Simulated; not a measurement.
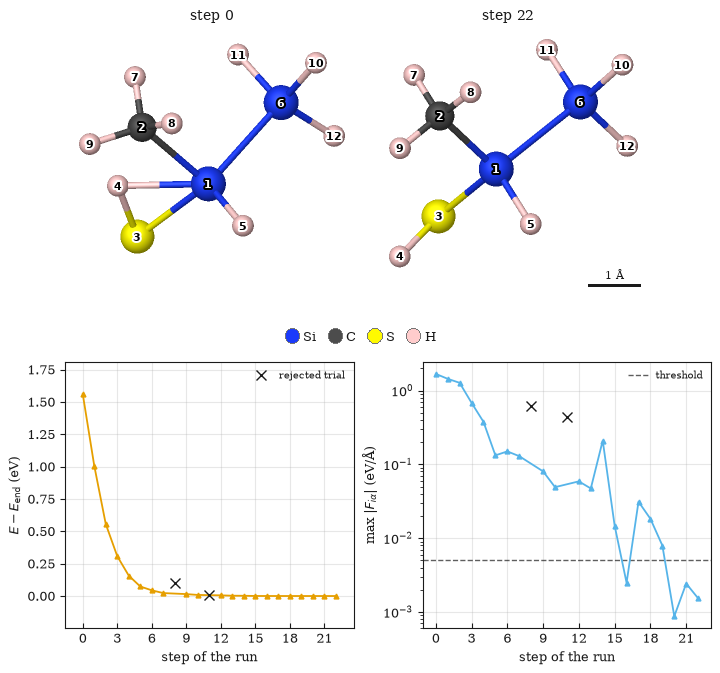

First and last geometry of a relaxation of CH₈SSi₂ (started from a transition state, displaced along its imaginary mode), with the history of the run. The picture is a ball-and-stick view, seen at a tilt.

All numbers below come from RKS PBE0-D4/def2-TZVP. Set-up: force threshold 0.005 eV/Å; at most 200 steps.

### What do the curves and the structures tell?

It converged. The atom that moves furthest after the best rigid fit is H4 (1.48 Å). By element the largest moves are H 1.48 Å, S 0.50 Å, Si 0.34 Å, C 0.33 Å. Near-neighbour distances that change, for instance: Si1–H4 1.760 → 2.637 Å, S3–H4 1.462 → 1.344 Å, Si1–C2 1.942 → 1.871 Å, Si1–S3 2.090 → 2.148 Å. Among the angles between lasting bonds that change: Si1–S3–H4 56.1° → 95.3°, Si1–C2–H9 125.8° → 110.6°, C2–Si1–S3 97.4° → 111.9°. Among other motions, groups turn about Si1–S3 by about 65°, Si1–C2 by about 25°. Over 20 accepted moves (22 points after the start) the energy falls by 1.561 eV. The largest force component goes from 1.7 to 0.0015 eV/Å. The line search rejected the trial steps at points 8, 11 of the run, counted from 0. The forces were under the threshold at step 16 (counted from 0), but the run went on from there.

```
step  E − E(0), eV  largest force component, eV/Å      note
   0        0.0000                         1.6825          
   1       -0.5542                         1.4418          
   2       -1.0046                         1.2725          
   3       -1.2532                         0.6816          
   4       -1.4034                         0.3768          
   5       -1.4872                         0.1323          
   6       -1.5168                         0.1498          
   7       -1.5380                         0.1291          
   8       -1.4616                         0.6227  rejected
   9       -1.5459                         0.0803          
  10       -1.5524                         0.0491          
  11       -1.5509                         0.4354  rejected
  12       -1.5555                         0.0588          
  13       -1.5583                         0.0471          
  14       -1.5589                         0.2096          
  15       -1.5604                         0.0147          
  16       -1.5605                         0.0025          
  17       -1.5606                         0.0312          
  18       -1.5606                         0.0183          
  19       -1.5607                         0.0079          
  20       -1.5607                         0.0009          
  21       -1.5607                         0.0024          
  22       -1.5607                         0.0015
```

Timing: the PBE0-D4/def2-TZVP run behind this (12 atoms in its input) took 66 s on 4 threads of Arm Neoverse V2. Launch command: `dft run in.yaml --threads 4 --pin off --events-out ev --progress --plain --max-ram 9574MiB`. The host was shared, and the program was a development build.
